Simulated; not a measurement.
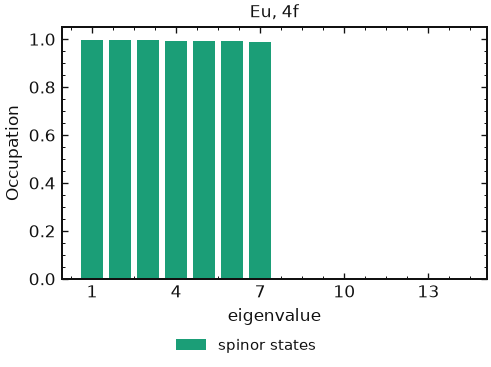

Eigenvalues of the local occupation matrix of the f shell (Löwdin-orthogonalised atomic projectors).

The input:

```
crystal:
  lattice:
    - [3.8079979286, 0.0, 0.0]
    - [0.0, 3.8079979286, 0.0]
    - [0.0, 0.0, 3.8079979286]
  atoms:
    - { symbol: Eu, position: [0.0, 0.0, 0.0], spin: 7.63, spin_axis: [1.0, 0.0, 0.0] }
    - { symbol: Zn, position: [0.5, 0.5, 0.5] }
basis:
  ecutwfc: 420
  ecutrho_ratio: 4
kpoints:
  mp_grid: { grid: [8, 8, 8] }
hamiltonian:
  xc: pbe
  hubbard: { sites: [{ species: Eu, l: f, u_eff: 4.0 }] }
scf:
  occupations: { method: gaussian, width: 0.05 }
  lower_state_search: "off"
output:
  forces: true
  stress: false
  eigenvalues: true
  populations: true
  hubbard: { sites: [{ species: Eu, l: f }] }
magnetization:
  noncollinear: true
  spin_orbit: false
  spin_spiral: { q: [0, 0, 0] }
```

Launched with:
```bash
dft run input.yaml --threads 4 --pin off --max-ram 9216MiB --backend cpu --events-out ev --progress --plain --runs-dir out
```

> How many states of the shell are filled, counting eigenvalues over 0.6?

Counting eigenvalues over 0.6 as filled, Eu has 7 filled f states (f⁷); the eigenvalues sum to 7.0.

The run is magnetic, with a net spin moment of 7.2 μB a cell, so time reversal doesn't pair the spinor levels. Open shells can settle in several states, and this one need not be the lowest.

A run of the PBE+U single point behind this (2 atoms in its input) needed 4.4 min on 4 threads of Intel Xeon Platinum 8259CL (Skylake/Cascade Lake), with a peak memory of 3.2 GiB. The host was shared, so the time is rough. The program was a development build.
